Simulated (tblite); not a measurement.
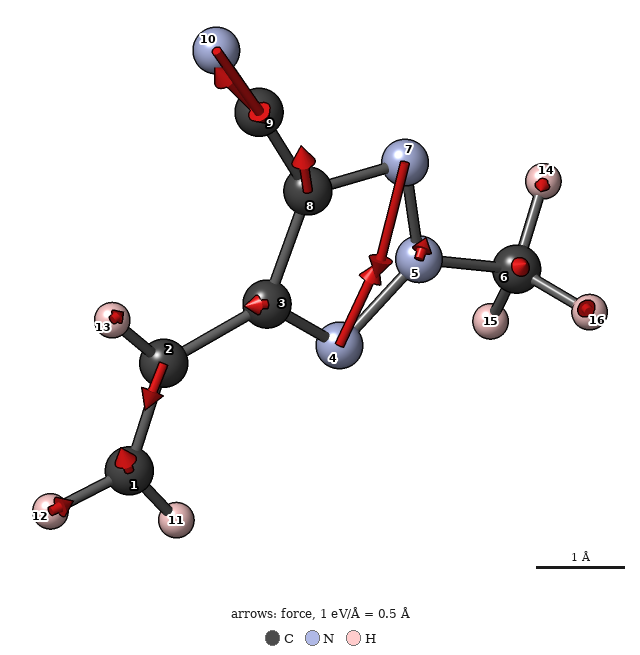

Starting geometry of C6H6N4 with the computed forces as red arrows. A ball-and-stick model, seen at a tilt.

Method: tblite, GFN2-xTB geometry optimisation, gas phase. 

Q: Is this structure relaxed? If not, where do the atoms go?

A: It isn't relaxed: the largest force vector, on N7, is 2.89 eV/Å. The final displacements follow the starting forces only in part (cosine between the two patterns 0.45). The largest move after the best rigid fit is that of H11, 0.082 Å. By element the largest moves are H 0.082 Å, N 0.058 Å, C 0.037 Å. Near-neighbour distances that change, for instance: N5–N7 1.350 → 1.304 Å, N4–N5 1.338 → 1.310 Å, C9–N10 1.170 → 1.147 Å, C8–C9 1.423 → 1.401 Å. Among the angles between lasting bonds that change: C1–C2–H13 117.8° → 121.8°, N7–C8–C9 120.9° → 124.9°, N5–N7–C8 101.0° → 104.7°. After 33 geometry steps the energy has fallen by 21.2 kJ/mol.
